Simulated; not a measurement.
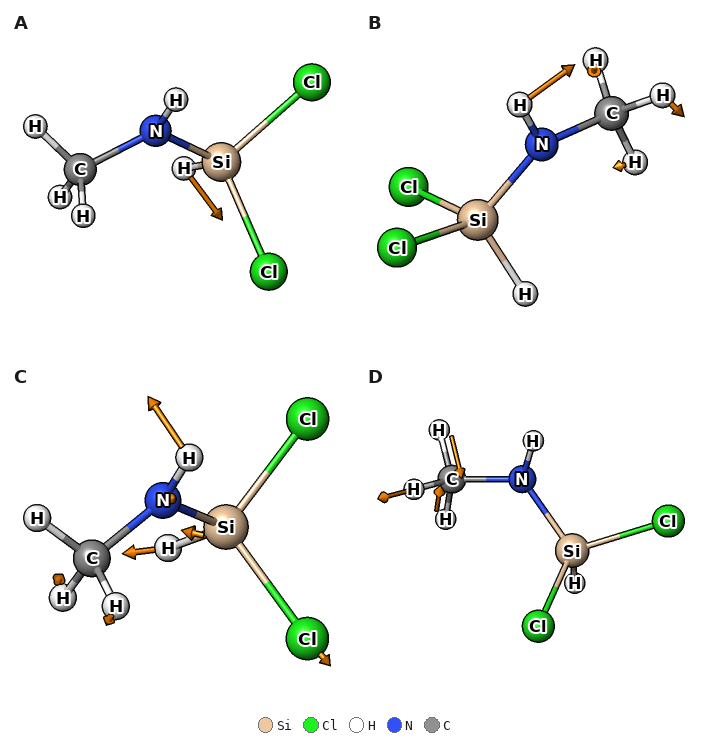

4 normal modes of one molecule or complex, as arrows. Harmonic vibrations computed with RKS PBE0-D4/def2-TZVP at a stationary point of the same level.

Match the panels to the wavenumbers 526 cm⁻¹, 852 cm⁻¹, 1406 cm⁻¹, 3091 cm⁻¹.

A: 852 cm⁻¹, angle bending
B: 1406 cm⁻¹
C: 526 cm⁻¹
D: 3091 cm⁻¹, out-of-phase stretching of 3 C–H bonds

A run of the PBE0-D4/def2-TZVP vibrational analysis behind this (10 atoms in its input) needed 77 s of wall time on 8 threads of Arm Neoverse V2. The host was shared with other jobs. The program was a development build.
